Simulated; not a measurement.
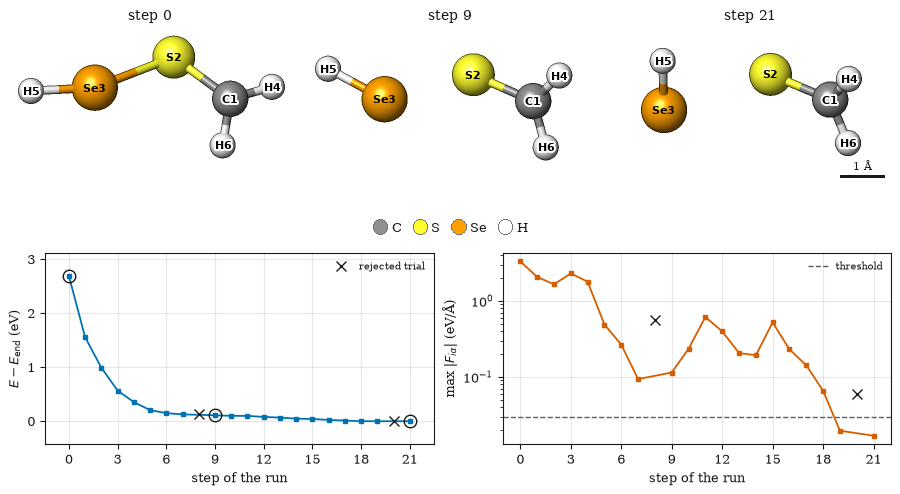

Frames of a relaxation of CH$_{3}$SSe (charge −1), marked on the history of the run. Style: ball-and-stick. Shown at a tilt.

It is one of the separated reactants of a reaction.

Level of theory: RKS PBE-D4/def2-SVPD.

Input file:
```yaml
crystal:
  periodic: [false, false, false]
  atoms:
    - {symbol: C, position_ang: [-0.400018, 0.411164, -0.208020]}
    - {symbol: S, position_ang: [0.274608, -0.349657, 1.281628]}
    - {symbol: Se, position_ang: [1.751450, -1.773196, 0.452394]}
    - {symbol: H, position_ang: [-1.155000, 1.146671, 0.094402]}
    - {symbol: H, position_ang: [2.833797, -2.826018, 0.466174]}
    - {symbol: H, position_ang: [-0.862457, -0.345803, -0.847232]}
basis:
  gaussian: {orbitals: def2-SVPD}
total_charge: -1
hamiltonian: {xc: pbe, dispersion: d4}
relax: {f_tol: 0.03, max_steps: 250}
```

Run as
```bash
dft run in.yaml --threads 2 --pin off --events-out ev --progress --plain --max-ram 4352MiB
```

What happens along the run?

Answer. H4 moves most after the best rigid fit: 1.14 Å. Largest moves by element: H 1.14 Å, Se 0.91 Å, S 0.49 Å, C 0.36 Å. Among the contacts that change: S2–Se3 2.212 → 2.800 Å, C1–S2 1.804 → 1.657 Å, Se3–H5 1.510 → 1.488 Å, C1–H6 1.093 → 1.108 Å. Bond angles that change, for instance: S2–C1–H4 108.2° → 121.7°, S2–C1–H6 110.4° → 121.7°, H4–C1–H6 109.5° → 115.3°. The energy falls by 2.691 eV in 19 accepted moves (21 points after the start). Largest force component: 3.3 eV/Å at the start, 0.017 eV/Å at the end. The line search rejected the trial steps at points 8, 20 of the run. The forces were under the threshold at step 19, but the run went on from there. From step 0 to 9: H4 moves most (0.83 Å), energy −2.581 eV. From step 9 to 21: H5 moves most (0.93 Å), energy −0.110 eV.

```csv
step,"E − E(0), eV","largest force component, eV/Å",note
0,0.0000,3.3150,
1,-1.1344,2.0753,
2,-1.6992,1.6544,
3,-2.1224,2.3072,
4,-2.3363,1.7958,
5,-2.4847,0.4891,
6,-2.5411,0.2664,
7,-2.5641,0.0936,
8,-2.5588,0.5549,rejected
9,-2.5809,0.1142,
10,-2.5910,0.2344,
11,-2.5918,0.6150,
12,-2.6110,0.3977,
13,-2.6237,0.2065,
14,-2.6434,0.1926,
15,-2.6496,0.5212,
16,-2.6665,0.2305,
17,-2.6788,0.1424,
18,-2.6897,0.0655,
19,-2.6909,0.0196,
20,-2.6908,0.0600,rejected
21,-2.6911,0.0168,
```

Timing: the run behind this (6 atoms in its input) took 41 s (wall time) on 2 threads of Arm Neoverse V1. The host was shared with other jobs. The program was a development build.
